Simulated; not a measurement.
**C3H9BOSi: molecular dynamics**

Purpose: to follow the molecule's vibrations and see whether its bonds hold. The start is relaxed first. Runs: 77 steps of 0.5 fs under a Nosé-Hoover thermostat at 400 K; 170 steps of 0.5 fs at constant energy, with velocities drawn for 2000 K. SMILES of the start: C=COBC[SiH3].

All numbers below are computed with an electronic-structure code (UKS B3LYP-D4/STO-3G).

## 1. Starting point

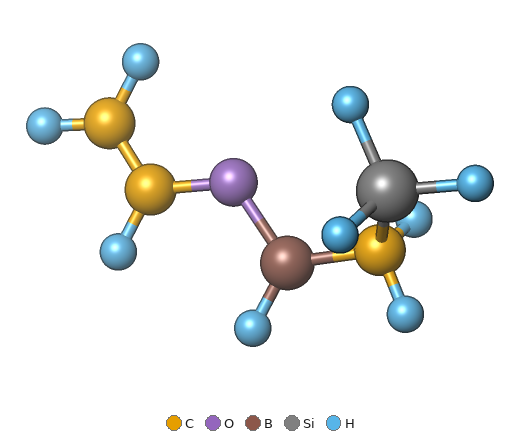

The starting structure, seen from a chosen angle (carbon amber, oxygen purple, boron brown, silicon grey, hydrogen blue).

Coordinates:

```xyz
15

C    -2.3492   -2.0742    0.7277
C    -1.2384   -1.5067    1.0773
O    -0.4994   -0.8065    0.1328
B     0.9156   -0.1895    0.5046
C     1.6911    0.5643   -0.6076
Si    0.7555    2.0983   -1.1719
H    -2.9713   -2.5682    1.4394
H    -2.7179   -1.9050   -0.3064
H    -0.8893   -1.6051    2.1428
H     1.2760   -0.3163    1.6262
H     2.6487    0.8893   -0.1331
H     1.8968   -0.0928   -1.4352
H    -0.5769    1.6991   -1.7755
H     0.4839    2.9896   -0.0128
H     1.5531    2.7732   -2.1791
```

## 2. Relaxing the start

input.yaml reads:

```yaml
crystal:
  periodic: [false, false, false]
  atoms:
    - { symbol: C, position_ang: [-2.3492, -2.0742, 0.7277] }
    - { symbol: C, position_ang: [-1.2384, -1.5067, 1.0773] }
    - { symbol: O, position_ang: [-0.4994, -0.8065, 0.1328] }
    - { symbol: B, position_ang: [0.9156, -0.1895, 0.5046] }
    - { symbol: C, position_ang: [1.6911, 0.5643, -0.6076] }
    - { symbol: Si, position_ang: [0.7555, 2.0983, -1.1719] }
    - { symbol: H, position_ang: [-2.9713, -2.5682, 1.4394] }
    - { symbol: H, position_ang: [-2.7179, -1.905, -0.3064] }
    - { symbol: H, position_ang: [-0.8893, -1.6051, 2.1428] }
    - { symbol: H, position_ang: [1.276, -0.3163, 1.6262] }
    - { symbol: H, position_ang: [2.6487, 0.8893, -0.1331] }
    - { symbol: H, position_ang: [1.8968, -0.0928, -1.4352] }
    - { symbol: H, position_ang: [-0.5769, 1.6991, -1.7755] }
    - { symbol: H, position_ang: [0.4839, 2.9896, -0.0128] }
    - { symbol: H, position_ang: [1.5531, 2.7732, -2.1791] }
magnetization:
  spin_polarized: true
basis:
  gaussian: { orbitals: STO-3G }
hamiltonian:
  xc: b3lyp
  dispersion: d4
relax:
  f_tol: 0.02
  max_steps: 40
```

Started as:

```console
> dft run input.yaml --threads 1 --pin off --max-ram 2048MiB --backend cpu --events-out ev --progress --plain --runs-dir out
```

The log of the run, cut to the lines that bear on the results:

```text
Warning: RAYON_NUM_THREADS=1 ignored (pool sized by the plan → 1); use --threads N
[...]
Functional definition: B3LYP
[...]
629 factors; integrals over basis functions are off by at most 1.7e-5 eV
[...]
mean field -13692.15379120 eV, -503.1773709514 hartree, gradient 6.2e-6 eV, S^2 0.000000; 0 other end points of the search recorded, 0 dependent functions left out
[...]
reference -13692.15402892 eV, -503.1773796875 hartree; 27, 27 occupied and 16, 16 virtual orbitals, 629 factors
relax step   1: F+E_penalty+E_count = -13692.62164155 eV  Δ(F+E_penalty+E_count) = +0.000e0 eV  max|allowed force component| = 5.519e0 eV/Å  Δτ_max = 0.0000 Å  (27 SCF iters, accepted)
[...]
relax step   3: F+E_penalty+E_count = -13693.60992813 eV  Δ(F+E_penalty+E_count) = -6.252e-2 eV  max|allowed force component| = 1.254e0 eV/Å  Δτ_max = 0.1388 Å  (28 SCF iters, accepted)
[...]
relax step   5: F+E_penalty+E_count = -13693.70125947 eV  Δ(F+E_penalty+E_count) = -4.811e-2 eV  max|allowed force component| = 8.299e-1 eV/Å  Δτ_max = 0.2000 Å  (27 SCF iters, accepted)
[...]
relax step   7: F+E_penalty+E_count = -13693.75869715 eV  Δ(F+E_penalty+E_count) = -1.392e-2 eV  max|allowed force component| = 1.377e-1 eV/Å  Δτ_max = 0.1919 Å  (28 SCF iters, accepted)
[...]
relax step   9: F+E_penalty+E_count = -13693.76089202 eV  Δ(F+E_penalty+E_count) = -2.195e-3 eV  max|allowed force component| = 9.716e-2 eV/Å  Δτ_max = 0.0586 Å  (29 SCF iters, accepted)
[...]
relax step  10: F+E_penalty+E_count = -13693.76291927 eV  Δ(F+E_penalty+E_count) = -2.027e-3 eV  max|allowed force component| = 1.216e-1 eV/Å  Δτ_max = 0.0883 Å  (28 SCF iters, accepted)
[...]
```

## 3. The log goes on: start relaxed

Output, continued:

```text
629 factors; integrals over basis functions are off by at most 2.0e-5 eV
mean field -13693.29486286 eV, -503.2193045615 hartree, gradient 1.7e-5 eV, S^2 0.000000; 0 other end points of the search recorded, 0 dependent functions left out
the calculation of the forces begins
reference -13693.29510046 eV, -503.2193132932 hartree; 27, 27 occupied and 16, 16 virtual orbitals, 629 factors
relax step  11: F+E_penalty+E_count = -13693.76395533 eV  Δ(F+E_penalty+E_count) = -1.036e-3 eV  max|allowed force component| = 6.513e-2 eV/Å  Δτ_max = 0.0133 Å  (24 SCF iters, accepted)
these checks for a lower state are left out or cut short: starts, cluster_reference, orbital_swaps, neighbouring_geometries, increment
629 factors; integrals over basis functions are off by at most 2.0e-5 eV
mean field -13693.29608681 eV, -503.2193495407 hartree, gradient 2.6e-5 eV, S^2 0.000000; 0 other end points of the search recorded, 0 dependent functions left out
the calculation of the forces begins
reference -13693.29632502 eV, -503.2193582949 hartree; 27, 27 occupied and 16, 16 virtual orbitals, 629 factors
relax step  12: F+E_penalty+E_count = -13693.76466002 eV  Δ(F+E_penalty+E_count) = -7.047e-4 eV  max|allowed force component| = 5.359e-2 eV/Å  Δτ_max = 0.0357 Å  (30 SCF iters, accepted)
these checks for a lower state are left out or cut short: starts, cluster_reference, orbital_swaps, neighbouring_geometries, increment
629 factors; integrals over basis functions are off by at most 2.0e-5 eV
mean field evaluation 96: about -13693.2965 eV, gradient 3.0e-4 eV
mean field -13693.29646581 eV, -503.2193634689 hartree, gradient 2.6e-5 eV, S^2 0.000000; 0 other end points of the search recorded, 0 dependent functions left out
the calculation of the forces begins
reference -13693.29670444 eV, -503.2193722385 hartree; 27, 27 occupied and 16, 16 virtual orbitals, 629 factors
relax step  13: F+E_penalty+E_count = -13693.76515049 eV  Δ(F+E_penalty+E_count) = -4.905e-4 eV  max|allowed force component| = 3.308e-2 eV/Å  Δτ_max = 0.0239 Å  (29 SCF iters, accepted)
these checks for a lower state are left out or cut short: starts, cluster_reference, orbital_swaps, neighbouring_geometries, increment
629 factors; integrals over basis functions are off by at most 2.0e-5 eV
mean field -13693.29712507 eV, -503.2193876960 hartree, gradient 2.5e-5 eV, S^2 0.000000; 0 other end points of the search recorded, 0 dependent functions left out
the calculation of the forces begins
reference -13693.29736494 eV, -503.2193965113 hartree; 27, 27 occupied and 16, 16 virtual orbitals, 629 factors
relax step  14: F+E_penalty+E_count = -13693.76561714 eV  Δ(F+E_penalty+E_count) = -4.666e-4 eV  max|allowed force component| = 4.323e-2 eV/Å  Δτ_max = 0.0634 Å  (28 SCF iters, accepted)
these checks for a lower state are left out or cut short: starts, cluster_reference, orbital_swaps, neighbouring_geometries, increment
629 factors; integrals over basis functions are off by at most 2.0e-5 eV
mean field -13693.29744410 eV, -503.2193994202 hartree, gradient 1.7e-5 eV, S^2 0.000000; 0 other end points of the search recorded, 0 dependent functions left out
the calculation of the forces begins
reference -13693.29768431 eV, -503.2194082479 hartree; 27, 27 occupied and 16, 16 virtual orbitals, 629 factors
relax step  15: F+E_penalty+E_count = -13693.76582243 eV  Δ(F+E_penalty+E_count) = -2.053e-4 eV  max|allowed force component| = 3.735e-2 eV/Å  Δτ_max = 0.0159 Å  (24 SCF iters, accepted)
these checks for a lower state are left out or cut short: starts, cluster_reference, orbital_swaps, neighbouring_geometries, increment
629 factors; integrals over basis functions are off by at most 1.9e-5 eV
mean field -13693.29797700 eV, -503.2194190039 hartree, gradient 2.6e-5 eV, S^2 0.000000; 0 other end points of the search recorded, 0 dependent functions left out
the calculation of the forces begins
reference -13693.29821797 eV, -503.2194278596 hartree; 27, 27 occupied and 16, 16 virtual orbitals, 629 factors
relax step  16: F+E_penalty+E_count = -13693.76596526 eV  Δ(F+E_penalty+E_count) = -1.428e-4 eV  max|allowed force component| = 2.213e-2 eV/Å  Δτ_max = 0.0365 Å  (28 SCF iters, accepted)
these checks for a lower state are left out or cut short: starts, cluster_reference, orbital_swaps, neighbouring_geometries, increment
629 factors; integrals over basis functions are off by at most 1.9e-5 eV
mean field -13693.29806587 eV, -503.2194222701 hartree, gradient 1.8e-5 eV, S^2 0.000000; 0 other end points of the search recorded, 0 dependent functions left out
the calculation of the forces begins
reference -13693.29830692 eV, -503.2194311283 hartree; 27, 27 occupied and 16, 16 virtual orbitals, 629 factors
relax step  17: F+E_penalty+E_count = -13693.76600760 eV  Δ(F+E_penalty+E_count) = -4.233e-5 eV  max|allowed force component| = 1.361e-2 eV/Å  Δτ_max = 0.0049 Å  (24 SCF iters, accepted)
629 factors; integrals over basis functions are off by at most 1.9e-5 eV
mean field evaluation 128: about -13691.6726 eV, gradient 1.7e1 eV
mean field -13693.29806587 eV, -503.2194222701 hartree, gradient 1.8e-5 eV, S^2 0.000000; 1 other end points of the search recorded, 0 dependent functions left out
the calculation of the forces begins
reference -13693.29830692 eV, -503.2194311283 hartree; 27, 27 occupied and 16, 16 virtual orbitals, 629 factors
Total energy: -13693.76624864 eV, -503.2366276694 hartree
Atom 0 at    -2.250142    -2.338596     0.770357 Å, force    -0.013615     0.011725    -0.000038 eV/Å
Atom 1 at    -1.248287    -1.506221     1.086864 Å, force     0.004320     0.004211    -0.012703 eV/Å
Atom 2 at    -0.401273    -0.971877     0.073524 Å, force     0.007501     0.002787     0.008006 eV/Å
Atom 3 at     0.607097    -0.124220     0.451261 Å, force    -0.009814    -0.006211    -0.004059 eV/Å
Atom 4 at     1.504395     0.489773    -0.676594 Å, force    -0.000743     0.003668    -0.001837 eV/Å
Atom 5 at     0.950024     2.246276    -1.096857 Å, force    -0.001843     0.000288    -0.005855 eV/Å
Atom 6 at    -2.901998    -2.747078     1.548785 Å, force     0.005280    -0.004431    -0.000159 eV/Å
Atom 7 at    -2.449046    -2.628690    -0.266820 Å, force     0.004313    -0.005577    -0.001243 eV/Å
Atom 8 at    -1.024598    -1.192877     2.123471 Å, force     0.003422     0.000336     0.008572 eV/Å
Atom 9 at     0.755389     0.150036     1.587331 Å, force    -0.000160    -0.000271     0.002412 eV/Å
Atom 10 at     2.550810     0.546931    -0.344083 Å, force    -0.000517    -0.000064     0.000481 eV/Å
Atom 11 at     1.474111    -0.111261    -1.596139 Å, force     0.000787     0.000871    -0.000683 eV/Å
Atom 12 at    -0.416035     2.244002    -1.565153 Å, force    -0.002498    -0.001895     0.002444 eV/Å
Atom 13 at     1.036234     3.095848     0.067561 Å, force     0.000904    -0.002246     0.002550 eV/Å
Atom 14 at     1.791619     2.797455    -2.134308 Å, force     0.002662    -0.003190     0.002111 eV/Å
Dipole moment:    -0.075868    -0.061721     0.094950 e Å
```

Wall time 2.3 min (1 thread of Intel Xeon Platinum 8488C (Sapphire Rapids), shared host); peak memory 0.21 GiB.

Relaxation path:

```tsv
step	energy from step 1 (eV)	largest force component (eV/Å)
1	0.0000	5.5186
2	-0.9258	2.6352
3	-0.9883	1.2537
4	-1.0315	0.5012
5	-1.0796	0.8299
6	-1.1231	0.1804
7	-1.1371	0.1377
8x	-1.1365	0.4182
9	-1.1393	0.0972
10	-1.1413	0.1216
11	-1.1423	0.0651
12	-1.1430	0.0536
13	-1.1435	0.0331
14	-1.1440	0.0432
15	-1.1442	0.0373
16	-1.1443	0.0221
17	-1.1444	0.0136
```

Step 1 is the start. 1 step was tried and not accepted (marked x).

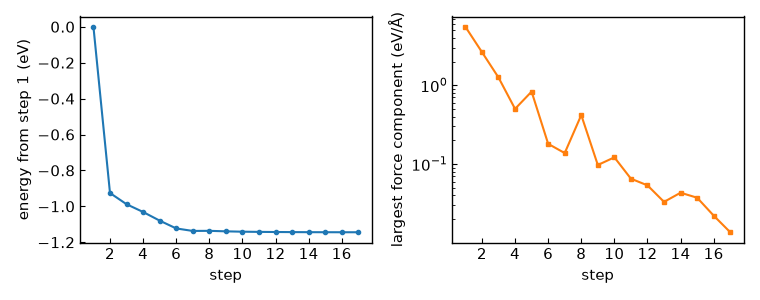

How energy and force went from step to step.

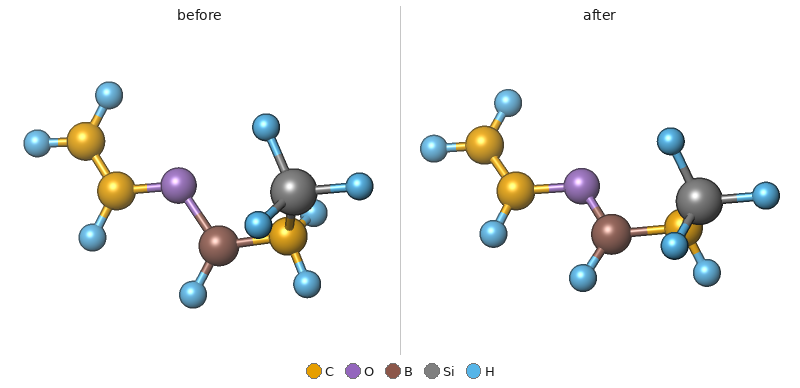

The structure before (left) and after (right), drawn at the same scale.

After: Bond lengths: C1–C2 1.340 Å, C2–O3 1.425 Å, O3–B4 1.370 Å, B4–C5 1.567 Å, C5–Si6 1.889 Å, C1–H7 1.094 Å, C1–H8 1.095 Å, C2–H9 1.106 Å, B4–H10 1.178 Å, C5–H11 1.099 Å, C5–H12 1.099 Å, Si6–H13 1.444 Å, Si6–H14 1.444 Å, Si6–H15 1.445 Å. Angles (14 of 22 angles, heavy atoms first): C1–C2–O3 120.6°, C2–O3–B4 118.3°, O3–B4–C5 117.7°, B4–C5–Si6 110.9°, C1–C2–H9 123.3°, O3–C2–H9 116.1°, C2–C1–H7 120.6°, C2–C1–H8 121.6°, O3–B4–H10 120.2°, C5–B4–H10 122.1°, B4–C5–H11 110.4°, B4–C5–H12 111.9°, Si6–C5–H11 107.4°, Si6–C5–H12 108.3°.

## 4. Run 1

77 steps of 0.5 fs under a Nosé-Hoover thermostat at 400 K, from the relaxed start.

input.yaml reads:

```yaml
crystal:
  periodic: [false, false, false]
  atoms:
    - { symbol: C, position_ang: [-2.250142, -2.338596, 0.770357] }
    - { symbol: C, position_ang: [-1.248287, -1.506221, 1.086864] }
    - { symbol: O, position_ang: [-0.401273, -0.971877, 0.073524] }
    - { symbol: B, position_ang: [0.607097, -0.12422, 0.451261] }
    - { symbol: C, position_ang: [1.504395, 0.489773, -0.676594] }
    - { symbol: Si, position_ang: [0.950024, 2.246276, -1.096857] }
    - { symbol: H, position_ang: [-2.901998, -2.747078, 1.548785] }
    - { symbol: H, position_ang: [-2.449046, -2.62869, -0.26682] }
    - { symbol: H, position_ang: [-1.024598, -1.192877, 2.123471] }
    - { symbol: H, position_ang: [0.755389, 0.150036, 1.587331] }
    - { symbol: H, position_ang: [2.55081, 0.546931, -0.344083] }
    - { symbol: H, position_ang: [1.474111, -0.111261, -1.596139] }
    - { symbol: H, position_ang: [-0.416035, 2.244002, -1.565153] }
    - { symbol: H, position_ang: [1.036234, 3.095848, 0.067561] }
    - { symbol: H, position_ang: [1.791619, 2.797455, -2.134308] }
magnetization:
  spin_polarized: true
basis:
  gaussian: { orbitals: STO-3G }
hamiltonian:
  xc: b3lyp
  dispersion: d4
md:
  timestep: 0.5
  n_steps: 77
  ensemble: nvt_nose_hoover
  temperature: 400.0
  initial_velocities: maxwell_boltzmann
  seed: 385816
  nose_hoover: { tau: 20.0, chain_length: 5 }
```

Started as:

```console
> dft run input.yaml --threads 1 --pin off --max-ram 2048MiB --backend cpu --events-out ev --progress --plain --runs-dir out
```

The log of the run, cut to the lines that bear on the results:

```text
Warning: RAYON_NUM_THREADS=1 ignored (pool sized by the plan → 1); use --threads N
[...]
[... 1 set-up line as earlier in the session ...]
[...]
628 factors; integrals over basis functions are off by at most 2.2e-5 eV
[...]
mean field -13693.29805577 eV, -503.2194218989 hartree, gradient 2.2e-5 eV, S^2 0.000000; 0 other end points of the search recorded, 0 dependent functions left out
[...]
reference -13693.29829508 eV, -503.2194306934 hartree; 27, 27 occupied and 16, 16 virtual orbitals, 628 factors
md step     0: t =     0.00 fs  T =   400.0 K  F+E_penalty+E_count = -13693.76599749 eV  E_kin = 0.672152 eV  conserved = -13693.09384549 eV  (26 SCF iters)
[...]
md step     9: t =     4.50 fs  T =   230.6 K  F+E_penalty+E_count = -13693.47567010 eV  E_kin = 0.387433 eV  conserved = -13693.09208287 eV  (25 SCF iters, 3 dispersion substeps)
[...]
md step    18: t =     9.00 fs  T =   162.5 K  F+E_penalty+E_count = -13693.34616676 eV  E_kin = 0.273010 eV  conserved = -13693.09187869 eV  (26 SCF iters, 3 dispersion substeps)
[...]
md step    27: t =    13.50 fs  T =   244.3 K  F+E_penalty+E_count = -13693.44135822 eV  E_kin = 0.410491 eV  conserved = -13693.09133222 eV  (25 SCF iters, 3 dispersion substeps)
[...]
md step    35: t =    17.50 fs  T =   255.4 K  F+E_penalty+E_count = -13693.39765881 eV  E_kin = 0.429157 eV  conserved = -13693.09022955 eV  (31 SCF iters, 3 dispersion substeps)
md step    36: t =    18.00 fs  T =   265.4 K  F+E_penalty+E_count = -13693.40739641 eV  E_kin = 0.446039 eV  conserved = -13693.09091995 eV  (31 SCF iters, 3 dispersion substeps)
```

## 5. More of the same log: dynamics from the start

The log, continued, cut to the lines that bear on the results:

```text
md step    37: t =    18.50 fs  T =   277.2 K  F+E_penalty+E_count = -13693.42000298 eV  E_kin = 0.465829 eV  conserved = -13693.09188561 eV  (31 SCF iters, 3 dispersion substeps)
[...]
md step    47: t =    23.50 fs  T =   226.4 K  F+E_penalty+E_count = -13693.27115003 eV  E_kin = 0.380487 eV  conserved = -13693.09063604 eV  (25 SCF iters, 3 dispersion substeps)
[...]
md step    57: t =    28.50 fs  T =   336.2 K  F+E_penalty+E_count = -13693.39366590 eV  E_kin = 0.564902 eV  conserved = -13693.09130249 eV  (32 SCF iters, 3 dispersion substeps)
[...]
md step    67: t =    33.50 fs  T =   286.8 K  F+E_penalty+E_count = -13693.26147770 eV  E_kin = 0.482007 eV  conserved = -13693.08970405 eV  (31 SCF iters, 3 dispersion substeps)
[...]
Atom 5 at     0.882496     2.215796    -1.065395 Å, force     1.230369     1.126952     0.657610 eV/Å
Atom 6 at    -3.098053    -2.314342     1.592503 Å, force     0.818731    -0.104278    -0.614211 eV/Å
Atom 7 at    -2.463783    -2.798353    -0.095152 Å, force    -0.285719     0.048887    -1.016598 eV/Å
Atom 8 at    -1.003200    -1.137179     2.004177 Å, force    -0.003797     1.292739     1.992646 eV/Å
Atom 9 at     0.588606     0.338214     1.527808 Å, force     0.229665    -0.334833    -0.705039 eV/Å
Atom 10 at     2.519172     0.735809    -0.236493 Å, force     0.013196    -0.058791    -0.072318 eV/Å
Atom 11 at     1.776646    -0.004197    -1.634675 Å, force    -0.506712    -0.554859     0.135522 eV/Å
Atom 12 at    -0.496166     2.246481    -1.305950 Å, force    -1.171494    -0.054427    -0.579106 eV/Å
Atom 13 at     1.076929     2.955689     0.160290 Å, force    -0.048741     0.133852    -0.057165 eV/Å
Atom 14 at     1.663756     2.915995    -2.084309 Å, force    -0.386361    -0.391957     0.079254 eV/Å
Dipole moment:    -0.047548    -0.052414     0.049735 e Å
```

It took 7.2 min on 1 thread of Intel Xeon Platinum 8488C (Sapphire Rapids), shared host; peak memory 0.2 GiB.

## 6. What the atoms did

The trajectory, every 6 steps (energies from step 0):

```tsv
time (fs)	T (K)	potential energy change (meV/atom)	conserved energy change (meV/atom)
0.0	400	0.0	0.00
3.0	231	19.3	0.25
6.0	194	23.8	0.10
9.0	162	28.0	0.13
12.0	207	24.7	0.21
15.0	278	19.3	0.12
18.0	265	23.9	0.19
21.0	191	35.3	0.27
24.0	259	29.7	0.16
27.0	269	31.4	0.32
30.0	379	21.1	0.13
33.0	283	33.9	0.29
36.0	317	31.5	0.17
38.5	300	34.7	0.19
```

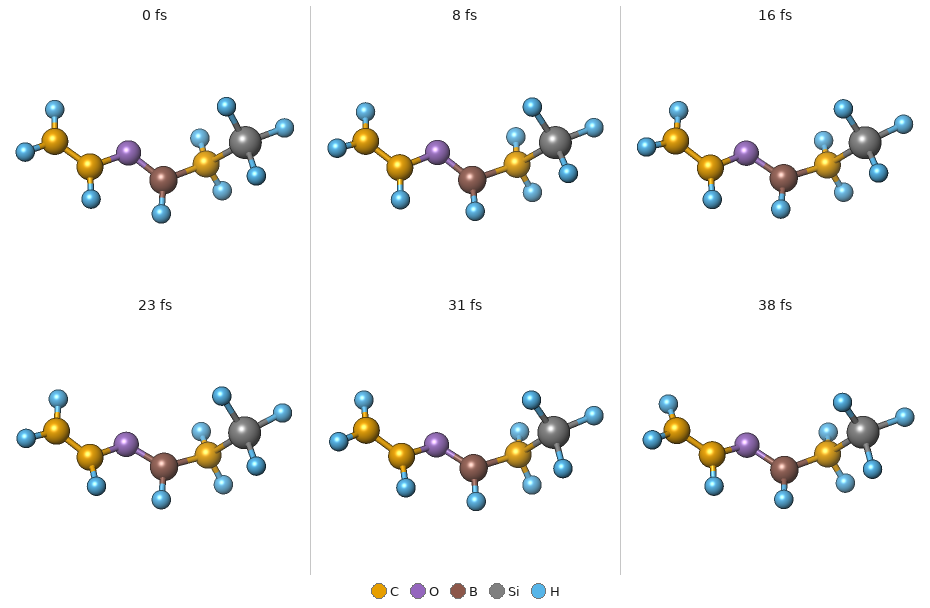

Six frames of the run, seen from a chosen angle. Sticks join atoms within a bonding distance in each frame.

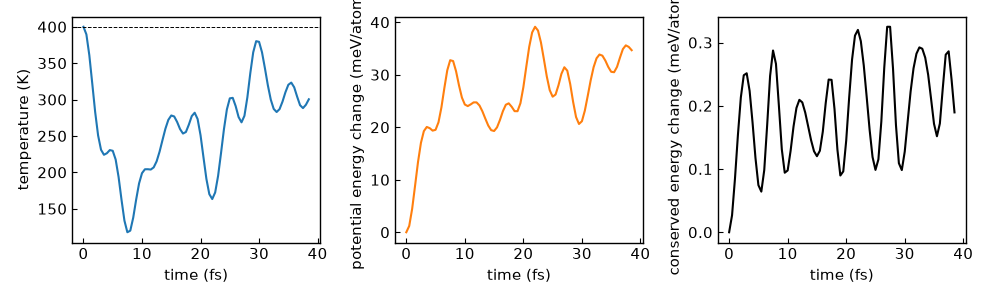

Traces against time; each panel has its own scale. The dashed line is the set temperature.

[end of part 1 of 2]
